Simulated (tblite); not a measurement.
Run report: SO₂F₂, energy and gradient calculation

- system: SO₂F₂, SMILES O=S(=O)(F)F
- method: GFN1-xTB, R-SCC, GBSA solvent acetonitrile (tblite 0.8.0)

The geometry comes from this level: PBE0-D4/def2-TZVP.

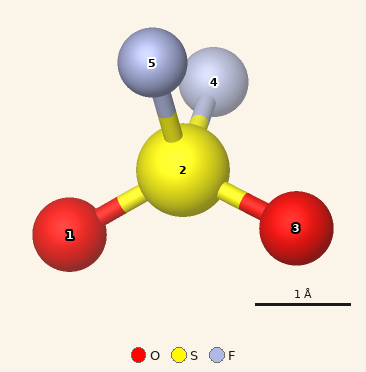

Figure 1. The input geometry (ball-and-stick view, seen at a tilt; atoms are numbered from 1 in the order of the input).

Summary

| quantity | value |
| --- | --- |
| outcome | converged |
| total energy | −23.248479 hartree |
| basis functions | 25 |
| largest force | 0.431 eV/Å |
| HOMO | −16.75 eV |
| LUMO | −8.00 eV |
| dipole moment | 1.42 D |
| hardware | 1 thread of AMD EPYC (Zen 5), 192 GiB of memory available, shared host |
| peak memory | 0.11 GiB |

Input (xtb_job.py)
```python
import json
import numpy as np
from tblite.interface import Calculator
from tblite.interface import symbols_to_numbers

geometry = """
O     -0.388200    -0.151100     1.421700
S      0.070900    -0.096900     0.095900
O      1.129600    -0.862200    -0.418700
F     -1.140900    -0.267600    -0.837400
F      0.328600     1.377800    -0.261400
"""
lines = [l.split() for l in geometry.strip().splitlines()]
symbols = [l[0] for l in lines]
numbers = np.array(symbols_to_numbers(symbols))
positions = np.array([l[1:4] for l in lines], float) / 0.52917721

tb = Calculator("GFN1-xTB", numbers, positions, charge=0, uhf=0)
tb.set("verbosity", 0)
tb.add("gbsa-solvation", "acetonitrile")
sp = tb.singlepoint()

print(f"E(total): {sp.get('energy') * 627.5095:.8f} kcal/mol")
eps = np.atleast_2d(sp.get("orbital-energies")) * 27.211386
occ = np.atleast_2d(sp.get("orbital-occupations"))
filled = occ.sum(axis=0) if eps.shape[0] == 1 else occ[0]
homo = np.nonzero(filled > 0.5)[0].max()
print("  MO   occupation   energy/eV")
for i in range(max(0, homo - 4), min(eps.shape[1], homo + 5)):
    print(f"{i + 1:4d} {filled[i]:10.4f} {eps[0, i]:12.4f}")
mu = sp.get("dipole") * 2.541746
print(f"Dipole moment: {np.linalg.norm(mu):.4f} D, components " + " ".join(f"{c:.4f}" for c in mu))
q = sp.get("charges")
g = sp.get("gradient")
print("atom     charge      dE/dx        dE/dy        dE/dz   (Eh/bohr)")
for i, s in enumerate(symbols):
    print(f"{s:<2}{i + 1:<3} {q[i]:9.4f} {g[i, 0]:12.7f} {g[i, 1]:12.7f} {g[i, 2]:12.7f}")
print(f"gradient norm {np.linalg.norm(g):.6f} Eh/bohr")
out = {k: np.asarray(sp.get(k)).tolist() for k in ("energy", "gradient", "charges", "dipole", "orbital-energies", "orbital-occupations")}
out.update(symbols=symbols, positions=(positions * 0.529177210903).tolist())
json.dump(out, open("results.json", "w"))
```

Command:
```bash
python xtb_job.py
```

Output
```
E(total): -14588.64170707 kcal/mol
  MO   occupation   energy/eV
  12     2.0000     -17.2656
  13     2.0000     -17.2504
  14     2.0000     -17.0778
  15     2.0000     -16.9279
  16     2.0000     -16.7513
  17     0.0000      -8.0032
  18     0.0000      -6.8917
  19     0.0000      -6.0547
  20     0.0000      -4.5821
Dipole moment: 1.4179 D, components -0.6540 0.8937 -0.8854
atom     charge      dE/dx        dE/dy        dE/dz   (Eh/bohr)
O 1     -0.2548   -0.0050652    0.0023206    0.0062674
S 2      0.6621   -0.0030374    0.0041048   -0.0041400
O 3     -0.2548    0.0051368   -0.0024371   -0.0060934
F 4     -0.0762    0.0055195    0.0025116    0.0035621
F 5     -0.0763   -0.0025538   -0.0065000    0.0004039
gradient norm 0.016775 Eh/bohr
```

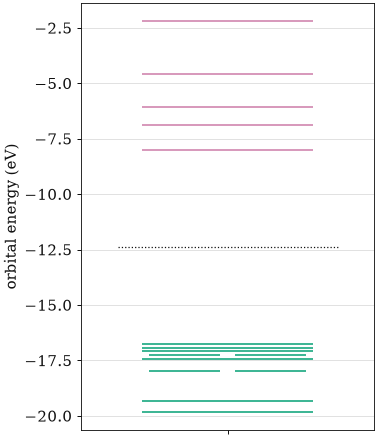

Figure 2. Orbital energies near the frontier; the dotted line parts filled from empty levels, and levels within 0.02 eV of each other stand side by side. Highest filled −16.75 eV, lowest empty −8.00 eV, 8.75 eV apart.

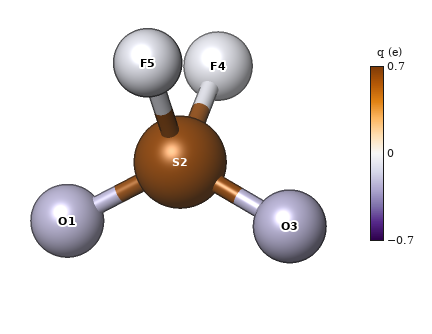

Figure 3. Mulliken charges, as the colour of each atom (ball-and-stick view, seen at a tilt; atoms are numbered from 1 in the order of the input). By element: O −0.25, S +0.66 and F −0.08 e.

The tblite run behind this (5 atoms in its input) needed 0.1 s (wall time) on one thread of AMD EPYC 9R45 (Zen 5). The machine was shared with other jobs.
